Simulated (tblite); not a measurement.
**C₇H₁₀N₂Si: geometry relaxation (part 3 of 3)**

C₇H₁₀N₂Si; GFN2-xTB geometry optimisation, gas phase (tblite 0.8.0). 

Geometry of the input (Å):
```
C  3.5362  -0.1439  0.4545
C  2.3237  0.3977  0.1656
C  1.0553  -0.3533  0.2162
N  1.1824  -1.6480  0.5556
N  0.1097  -2.4881  0.6567
C  -1.1132  -1.9999  0.3762
C  -1.3368  -0.6747  0.0087
C  -2.7540  -0.2630  -0.2583
C  -0.2162  0.1937  -0.0775
Si -0.4341  2.0015  -0.5623
H  3.6433  -1.1858  0.7354
H  4.4247  0.4588  0.4100
H  2.3070  1.4429  -0.0854
H  -1.9065  -2.7246  0.4662
H  -3.0788  0.5271  0.4327
H  -2.8722  0.0767  -1.2839
H  -3.4523  -1.1030  -0.1269
H  -1.8545  2.3362  -0.8236
H  0.3511  2.2834  -1.7918
H  0.0799  2.8771  0.5289
```

Trajectory as extended XYZ, continued
```
20
Properties=species:S:1:pos:R:3:forces:R:3 step=26 energy=-750.93487
C     3.4518   -0.1277    0.4418   -0.0020   0.0050  -0.0030
C     2.2620    0.3937    0.1688    0.0000  -0.0020   0.0010
C     1.0284   -0.3838    0.2202    0.0070  -0.0080  -0.0030
N     1.1731   -1.6613    0.5627    0.0150  -0.0060   0.0080
N     0.1571   -2.4551    0.6446   -0.0050   0.0100  -0.0080
C    -1.0522   -2.0020    0.3854   -0.0080   0.0050   0.0050
C    -1.3178   -0.6796    0.0175   -0.0070   0.0090  -0.0080
C    -2.7264   -0.2601   -0.2559   -0.0080   0.0000  -0.0010
C    -0.2305    0.1870   -0.0752    0.0020  -0.0010   0.0040
Si   -0.3949    2.0132   -0.5615    0.0060   0.0020   0.0000
H     3.5380   -1.1654    0.7151    0.0060   0.0050   0.0000
H     4.3551    0.4563    0.4006   -0.0030   0.0100  -0.0030
H     2.1593    1.4346   -0.1073    0.0000  -0.0050   0.0010
H    -1.8473   -2.7291    0.4770   -0.0160  -0.0090  -0.0010
H    -3.0223    0.5410    0.4195   -0.0010  -0.0010  -0.0040
H    -2.8231    0.1051   -1.2771   -0.0010   0.0010   0.0040
H    -3.4074   -1.0975   -0.1208    0.0070  -0.0100   0.0030
H    -1.7882    2.3717   -0.8209    0.0130   0.0080   0.0000
H     0.3800    2.2368   -1.7844   -0.0010  -0.0070   0.0020
H     0.1001    2.8328    0.5471   -0.0020  -0.0070   0.0010
20
Properties=species:S:1:pos:R:3:forces:R:3 step=27 energy=-750.93492
C     3.4519   -0.1272    0.4417   -0.0020   0.0020  -0.0030
C     2.2618    0.3935    0.1686   -0.0020   0.0020   0.0040
C     1.0281   -0.3841    0.2205    0.0100  -0.0050  -0.0060
N     1.1732   -1.6617    0.5628    0.0040   0.0000   0.0050
N     0.1568   -2.4551    0.6444   -0.0010   0.0090  -0.0060
C    -1.0524   -2.0020    0.3855   -0.0070   0.0020   0.0040
C    -1.3185   -0.6796    0.0173    0.0040   0.0100  -0.0050
C    -2.7269   -0.2598   -0.2560   -0.0030  -0.0030   0.0000
C    -0.2308    0.1867   -0.0752    0.0050   0.0030   0.0040
Si   -0.3946    2.0135   -0.5616    0.0060  -0.0100   0.0020
H     3.5381   -1.1649    0.7149    0.0100   0.0070   0.0000
H     4.3549    0.4576    0.4003   -0.0060   0.0050  -0.0020
H     2.1594    1.4345   -0.1072   -0.0030  -0.0050   0.0000
H    -1.8468   -2.7298    0.4773   -0.0200  -0.0070  -0.0010
H    -3.0226    0.5413    0.4195   -0.0020  -0.0020  -0.0060
H    -2.8234    0.1051   -1.2773   -0.0030   0.0020   0.0050
H    -3.4073   -1.0977   -0.1208    0.0020  -0.0090   0.0030
H    -1.7875    2.3727   -0.8211    0.0120   0.0070   0.0000
H     0.3807    2.2358   -1.7842   -0.0010  -0.0050   0.0000
H     0.1008    2.8319    0.5476   -0.0020  -0.0040   0.0020
20
Properties=species:S:1:pos:R:3:forces:R:3 step=28 energy=-750.93496
C     3.4519   -0.1266    0.4416    0.0000   0.0000  -0.0020
C     2.2616    0.3934    0.1685   -0.0030   0.0050   0.0040
C     1.0281   -0.3845    0.2206    0.0070   0.0000  -0.0070
N     1.1734   -1.6620    0.5630   -0.0080   0.0040   0.0010
N     0.1566   -2.4549    0.6442   -0.0030   0.0040  -0.0020
C    -1.0528   -2.0019    0.3856   -0.0020  -0.0010   0.0020
C    -1.3190   -0.6795    0.0172    0.0090   0.0060   0.0000
C    -2.7274   -0.2597   -0.2561    0.0030  -0.0050   0.0010
C    -0.2311    0.1865   -0.0750    0.0090   0.0030   0.0030
Si   -0.3941    2.0135   -0.5615    0.0060  -0.0170   0.0040
H     3.5382   -1.1644    0.7148    0.0120   0.0070   0.0000
H     4.3544    0.4588    0.3999   -0.0070   0.0020  -0.0020
H     2.1593    1.4344   -0.1072   -0.0060  -0.0020  -0.0010
H    -1.8467   -2.7306    0.4775   -0.0170   0.0000  -0.0030
H    -3.0229    0.5414    0.4195   -0.0040  -0.0030  -0.0060
H    -2.8236    0.1053   -1.2774   -0.0040   0.0020   0.0040
H    -3.4072   -1.0979   -0.1208   -0.0010  -0.0070   0.0030
H    -1.7867    2.3738   -0.8213    0.0100   0.0070   0.0000
H     0.3815    2.2347   -1.7840    0.0000  -0.0030  -0.0020
H     0.1014    2.8309    0.5481   -0.0010  -0.0020   0.0040
20
Properties=species:S:1:pos:R:3:forces:R:3 step=29 energy=-750.93501
C     3.4518   -0.1260    0.4414    0.0020  -0.0010  -0.0010
C     2.2613    0.3934    0.1685   -0.0020   0.0050   0.0030
C     1.0281   -0.3848    0.2205    0.0030   0.0030  -0.0040
N     1.1736   -1.6623    0.5632   -0.0170   0.0050  -0.0050
N     0.1563   -2.4547    0.6440   -0.0030  -0.0030   0.0030
C    -1.0533   -2.0018    0.3857   -0.0010  -0.0030  -0.0020
C    -1.3193   -0.6794    0.0170    0.0120  -0.0010   0.0050
C    -2.7279   -0.2596   -0.2562    0.0070  -0.0060   0.0020
C    -0.2311    0.1863   -0.0748    0.0080   0.0000   0.0000
Si   -0.3936    2.0132   -0.5614    0.0050  -0.0160   0.0050
H     3.5387   -1.1637    0.7147    0.0140   0.0050   0.0010
H     4.3538    0.4602    0.3995   -0.0060   0.0010  -0.0010
H     2.1591    1.4342   -0.1072   -0.0080   0.0020  -0.0030
H    -1.8469   -2.7313    0.4776   -0.0110   0.0100  -0.0040
H    -3.0233    0.5415    0.4193   -0.0050  -0.0030  -0.0050
H    -2.8240    0.1054   -1.2774   -0.0060   0.0010   0.0020
H    -3.4072   -1.0983   -0.1207   -0.0020  -0.0030   0.0020
H    -1.7856    2.3750   -0.8214    0.0090   0.0050   0.0000
H     0.3822    2.2336   -1.7839    0.0010  -0.0020  -0.0030
H     0.1020    2.8299    0.5486    0.0000   0.0000   0.0040
20
Properties=species:S:1:pos:R:3:forces:R:3 step=30 energy=-750.93506
C     3.4518   -0.1254    0.4411    0.0030   0.0000   0.0010
C     2.2610    0.3933    0.1685    0.0000   0.0040   0.0010
C     1.0283   -0.3851    0.2204   -0.0040   0.0050   0.0000
N     1.1734   -1.6625    0.5633   -0.0180   0.0030  -0.0080
N     0.1559   -2.4546    0.6438   -0.0050  -0.0090   0.0080
C    -1.0538   -2.0018    0.3858    0.0020  -0.0050  -0.0040
C    -1.3195   -0.6792    0.0169    0.0080  -0.0080   0.0090
C    -2.7282   -0.2597   -0.2563    0.0090  -0.0050   0.0020
C    -0.2310    0.1861   -0.0746    0.0040  -0.0030  -0.0030
Si   -0.3928    2.0127   -0.5612    0.0040  -0.0090   0.0030
H     3.5395   -1.1628    0.7146    0.0140   0.0020   0.0010
H     4.3531    0.4616    0.3991   -0.0010   0.0010  -0.0010
H     2.1587    1.4340   -0.1072   -0.0100   0.0060  -0.0030
H    -1.8473   -2.7319    0.4777   -0.0050   0.0190  -0.0050
H    -3.0238    0.5416    0.4190   -0.0050  -0.0040  -0.0020
H    -2.8246    0.1056   -1.2773   -0.0050  -0.0010   0.0010
H    -3.4071   -1.0988   -0.1206   -0.0020   0.0010   0.0000
H    -1.7843    2.3764   -0.8216    0.0070   0.0030   0.0000
H     0.3830    2.2324   -1.7838    0.0020  -0.0010  -0.0030
H     0.1026    2.8288    0.5493    0.0010   0.0000   0.0030
20
Properties=species:S:1:pos:R:3:forces:R:3 step=31 energy=-750.93511
C     3.4519   -0.1248    0.4409    0.0030   0.0020   0.0010
C     2.2608    0.3934    0.1687    0.0010   0.0010  -0.0010
C     1.0284   -0.3854    0.2203   -0.0080   0.0030   0.0040
N     1.1730   -1.6627    0.5633   -0.0120  -0.0010  -0.0080
N     0.1552   -2.4546    0.6437   -0.0030  -0.0120   0.0100
C    -1.0544   -2.0018    0.3858    0.0020  -0.0050  -0.0060
C    -1.3196   -0.6791    0.0170    0.0020  -0.0110   0.0080
C    -2.7284   -0.2598   -0.2563    0.0080  -0.0030   0.0020
C    -0.2308    0.1858   -0.0744   -0.0040  -0.0050  -0.0050
Si   -0.3920    2.0119   -0.5610    0.0030   0.0030   0.0010
H     3.5408   -1.1620    0.7146    0.0130  -0.0020   0.0010
H     4.3524    0.4633    0.3986    0.0040   0.0020  -0.0010
H     2.1582    1.4338   -0.1073   -0.0100   0.0080  -0.0030
H    -1.8480   -2.7320    0.4776   -0.0010   0.0230  -0.0050
H    -3.0245    0.5416    0.4186   -0.0040  -0.0050   0.0000
H    -2.8253    0.1058   -1.2772   -0.0030  -0.0040   0.0010
H    -3.4069   -1.0994   -0.1204    0.0000   0.0050  -0.0010
H    -1.7828    2.3779   -0.8217    0.0050   0.0000   0.0000
H     0.3838    2.2310   -1.7838    0.0020  -0.0010  -0.0010
H     0.1032    2.8277    0.5501    0.0020   0.0000   0.0010
20
Properties=species:S:1:pos:R:3:forces:R:3 step=32 energy=-750.93516
C     3.4520   -0.1242    0.4407    0.0010   0.0040   0.0020
C     2.2607    0.3934    0.1688    0.0000  -0.0020  -0.0030
C     1.0284   -0.3856    0.2203   -0.0100   0.0000   0.0060
N     1.1723   -1.6629    0.5632    0.0000  -0.0050  -0.0040
N     0.1546   -2.4548    0.6437   -0.0010  -0.0110   0.0080
C    -1.0549   -2.0019    0.3858    0.0030  -0.0040  -0.0040
C    -1.3196   -0.6791    0.0171   -0.0050  -0.0100   0.0040
C    -2.7285   -0.2600   -0.2563    0.0040  -0.0010   0.0010
C    -0.2307    0.1855   -0.0743   -0.0080  -0.0030  -0.0050
Si   -0.3912    2.0113   -0.5607    0.0020   0.0140  -0.0020
H     3.5424   -1.1612    0.7146    0.0100  -0.0020   0.0010
H     4.3518    0.4649    0.3981    0.0070   0.0030   0.0000
H     2.1576    1.4338   -0.1075   -0.0090   0.0060  -0.0020
H    -1.8488   -2.7317    0.4774   -0.0020   0.0210  -0.0050
H    -3.0253    0.5414    0.4183   -0.0010  -0.0050   0.0030
H    -2.8261    0.1058   -1.2771    0.0010  -0.0070   0.0010
H    -3.4067   -1.0999   -0.1203    0.0010   0.0070  -0.0020
H    -1.7813    2.3793   -0.8219    0.0030  -0.0020   0.0000
H     0.3845    2.2298   -1.7838    0.0020  -0.0010   0.0010
H     0.1038    2.8267    0.5508    0.0030   0.0000   0.0000
20
Properties=species:S:1:pos:R:3:forces:R:3 step=33 energy=-750.93520
C     3.4522   -0.1237    0.4406   -0.0010   0.0050   0.0010
C     2.2605    0.3934    0.1688   -0.0020  -0.0050  -0.0030
C     1.0282   -0.3858    0.2204   -0.0080  -0.0040   0.0050
N     1.1717   -1.6632    0.5631    0.0080  -0.0070   0.0010
N     0.1540   -2.4552    0.6440    0.0030  -0.0070   0.0030
C    -1.0553   -2.0020    0.3857    0.0030  -0.0010  -0.0010
C    -1.3197   -0.6792    0.0173   -0.0070  -0.0040  -0.0020
C    -2.7285   -0.2602   -0.2562   -0.0010   0.0010   0.0000
C    -0.2308    0.1852   -0.0744   -0.0100   0.0000  -0.0030
Si   -0.3904    2.0109   -0.5605    0.0010   0.0160  -0.0030
H     3.5439   -1.1605    0.7146    0.0070   0.0000   0.0000
H     4.3515    0.4662    0.3977    0.0080   0.0020   0.0000
H     2.1569    1.4339   -0.1076   -0.0070   0.0000   0.0000
H    -1.8495   -2.7311    0.4772   -0.0060   0.0130  -0.0030
H    -3.0260    0.5412    0.4181    0.0010  -0.0050   0.0050
H    -2.8268    0.1058   -1.2770    0.0040  -0.0080   0.0000
H    -3.4066   -1.1002   -0.1202    0.0000   0.0060  -0.0020
H    -1.7800    2.3804   -0.8220    0.0000  -0.0030   0.0000
H     0.3851    2.2289   -1.7838    0.0030   0.0000   0.0020
H     0.1043    2.8259    0.5514    0.0040   0.0000  -0.0010
20
Properties=species:S:1:pos:R:3:forces:R:3 step=34 energy=-750.93523
C     3.4524   -0.1232    0.4405   -0.0010   0.0050   0.0000
C     2.2604    0.3933    0.1687   -0.0030  -0.0050  -0.0020
C     1.0279   -0.3860    0.2205   -0.0030  -0.0060   0.0020
N     1.1714   -1.6635    0.5630    0.0110  -0.0050   0.0040
N     0.1537   -2.4556    0.6442    0.0030  -0.0020  -0.0010
C    -1.0554   -2.0022    0.3856    0.0030   0.0010   0.0020
C    -1.3199   -0.6794    0.0175   -0.0050   0.0020  -0.0060
C    -2.7286   -0.2604   -0.2562   -0.0050   0.0010   0.0000
C    -0.2310    0.1850   -0.0745   -0.0060   0.0030  -0.0010
Si   -0.3899    2.0110   -0.5605    0.0000   0.0120  -0.0030
H     3.5452   -1.1600    0.7146    0.0040   0.0040  -0.0010
H     4.3514    0.4672    0.3974    0.0050   0.0020   0.0000
H     2.1563    1.4340   -0.1077   -0.0060  -0.0060   0.0020
H    -1.8502   -2.7303    0.4769   -0.0090   0.0050  -0.0020
H    -3.0265    0.5409    0.4180    0.0030  -0.0030   0.0060
H    -2.8272    0.1055   -1.2769    0.0060  -0.0070  -0.0010
H    -3.4065   -1.1002   -0.1201   -0.0030   0.0020  -0.0020
H    -1.7791    2.3812   -0.8221   -0.0040  -0.0030   0.0000
H     0.3857    2.2282   -1.7838    0.0040   0.0010   0.0010
H     0.1047    2.8254    0.5518    0.0050   0.0010   0.0000
20
Properties=species:S:1:pos:R:3:forces:R:3 step=35 energy=-750.93526
C     3.4524   -0.1227    0.4405   -0.0010   0.0030   0.0000
C     2.2601    0.3932    0.1687   -0.0030  -0.0050   0.0000
C     1.0276   -0.3863    0.2206    0.0020  -0.0060  -0.0010
N     1.1713   -1.6639    0.5629    0.0060  -0.0030   0.0050
N     0.1536   -2.4560    0.6443    0.0030   0.0020  -0.0040
C    -1.0555   -2.0023    0.3855    0.0010   0.0020   0.0030
C    -1.3200   -0.6796    0.0175    0.0000   0.0050  -0.0060
C    -2.7286   -0.2605   -0.2562   -0.0060   0.0010   0.0000
C    -0.2313    0.1849   -0.0746    0.0000   0.0040   0.0010
Si   -0.3895    2.0112   -0.5604   -0.0010   0.0040  -0.0010
H     3.5461   -1.1596    0.7145    0.0020   0.0060  -0.0010
H     4.3514    0.4679    0.3972    0.0010   0.0010  -0.0010
H     2.1556    1.4340   -0.1077   -0.0040  -0.0100   0.0020
H    -1.8509   -2.7297    0.4767   -0.0080  -0.0010   0.0000
H    -3.0267    0.5406    0.4181    0.0040  -0.0010   0.0060
H    -2.8273    0.1052   -1.2769    0.0060  -0.0050  -0.0030
H    -3.4066   -1.1002   -0.1202   -0.0050  -0.0010  -0.0010
H    -1.7785    2.3817   -0.8222   -0.0060  -0.0020  -0.0010
H     0.3862    2.2277   -1.7837    0.0050   0.0020   0.0000
H     0.1052    2.8249    0.5522    0.0050   0.0030   0.0010
20
Properties=species:S:1:pos:R:3:forces:R:3 step=36 energy=-750.93528
C     3.4524   -0.1222    0.4404    0.0010   0.0010  -0.0010
C     2.2598    0.3930    0.1686   -0.0020  -0.0030   0.0010
C     1.0274   -0.3866    0.2207    0.0040  -0.0030  -0.0020
N     1.1714   -1.6642    0.5630    0.0000   0.0000   0.0040
N     0.1535   -2.4563    0.6444    0.0000   0.0030  -0.0040
C    -1.0555   -2.0024    0.3855    0.0000   0.0030   0.0020
C    -1.3202   -0.6797    0.0174    0.0030   0.0050  -0.0040
C    -2.7288   -0.2605   -0.2561   -0.0040  -0.0010   0.0000
C    -0.2315    0.1849   -0.0746    0.0050   0.0030   0.0020
Si   -0.3892    2.0115   -0.5605   -0.0010  -0.0030   0.0000
H     3.5468   -1.1591    0.7145    0.0010   0.0060  -0.0010
H     4.3514    0.4685    0.3970   -0.0030   0.0010  -0.0010
H     2.1550    1.4338   -0.1077   -0.0040  -0.0090   0.0020
H    -1.8515   -2.7292    0.4765   -0.0040  -0.0030   0.0010
H    -3.0268    0.5404    0.4183    0.0040   0.0000   0.0050
H    -2.8272    0.1049   -1.2769    0.0050  -0.0020  -0.0030
H    -3.4067   -1.1002   -0.1202   -0.0070  -0.0040   0.0000
H    -1.7781    2.3821   -0.8222   -0.0060  -0.0020  -0.0010
H     0.3868    2.2272   -1.7836    0.0050   0.0030   0.0000
H     0.1058    2.8246    0.5525    0.0050   0.0040   0.0010
20
Properties=species:S:1:pos:R:3:forces:R:3 step=37 energy=-750.93529
C     3.4525   -0.1218    0.4404    0.0020   0.0000  -0.0010
C     2.2596    0.3928    0.1685    0.0000  -0.0020   0.0020
C     1.0273   -0.3869    0.2208    0.0040  -0.0010  -0.0020
N     1.1714   -1.6644    0.5632   -0.0060   0.0010   0.0010
N     0.1534   -2.4564    0.6444   -0.0030   0.0020  -0.0030
C    -1.0555   -2.0024    0.3856   -0.0030   0.0030   0.0000
C    -1.3203   -0.6796    0.0172    0.0040   0.0030   0.0000
C    -2.7290   -0.2606   -0.2561   -0.0010  -0.0020   0.0000
C    -0.2316    0.1849   -0.0746    0.0070   0.0010   0.0020
Si   -0.3889    2.0117   -0.5605   -0.0010  -0.0060   0.0010
H     3.5474   -1.1585    0.7144    0.0000   0.0040  -0.0010
H     4.3514    0.4691    0.3968   -0.0040   0.0020  -0.0010
H     2.1544    1.4334   -0.1077   -0.0040  -0.0060   0.0010
H    -1.8520   -2.7289    0.4764    0.0010  -0.0020   0.0010
H    -3.0268    0.5403    0.4186    0.0030   0.0010   0.0030
H    -2.8271    0.1046   -1.2770    0.0030   0.0000  -0.0030
H    -3.4070   -1.1002   -0.1202   -0.0060  -0.0030   0.0000
H    -1.7778    2.3824   -0.8223   -0.0050  -0.0020   0.0000
H     0.3873    2.2269   -1.7836    0.0040   0.0040   0.0000
H     0.1063    2.8244    0.5527    0.0050   0.0040   0.0000
```

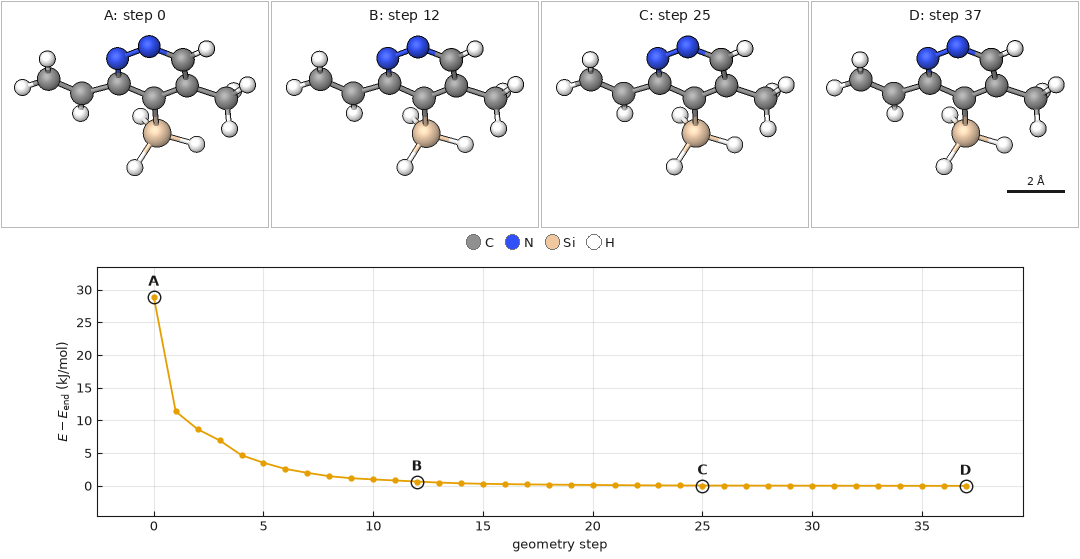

Figure 1. Frames of the relaxation (ball-and-stick view, seen at a tilt) above the curves, on which the letters mark them (steps are counted from 0).

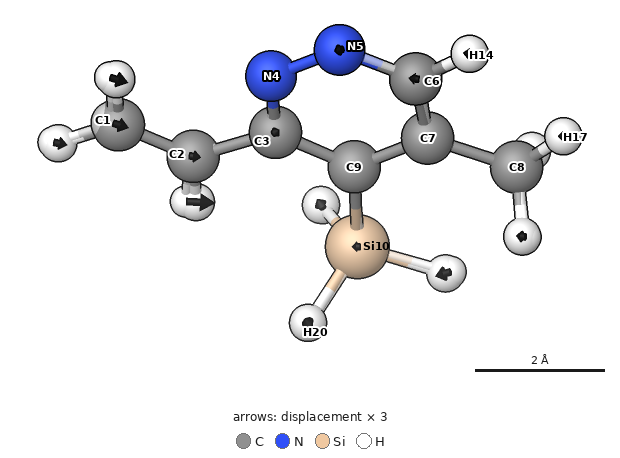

Figure 2. Start (faint) and end (solid) with the displacements as black arrows, magnified 3 times (ball-and-stick view, seen at a tilt). The two geometries are laid on each other by the best rigid fit. After 37 geometry steps the energy has fallen by 28.9 kJ/mol. Largest force component: 2.6 eV/Å at the start, 0.007 eV/Å at the end. The largest move after the best rigid fit is that of H13, 0.15 Å. Largest moves by element: H 0.15 Å, C 0.09 Å, N 0.06 Å, Si 0.05 Å. Among the contacts that change: N4–N5 1.366 → 1.292 Å, C1–C2 1.359 → 1.327 Å, N5–C6 1.346 → 1.317 Å, C7–C9 1.420 → 1.393 Å. Among the angles that change: C1–C2–H13 116.8° → 120.8°, H19–Si10–H20 108.2° → 112.0°, C3–C2–H13 119.3° → 116.2°. (Atoms are counted from 1 in the order of the input.)

Summary

```csv
quantity,value
outcome,converged
total energy,−750.9353 eV
hardware,"1 CPU thread, shared host"
peak memory,0.18 GiB
```

Time and hardware: the GFN2-xTB geometry optimisation behind this (20 atoms in its input) needed 0.26 s of wall time on one thread of Arm Neoverse V2. The machine was shared with other jobs.
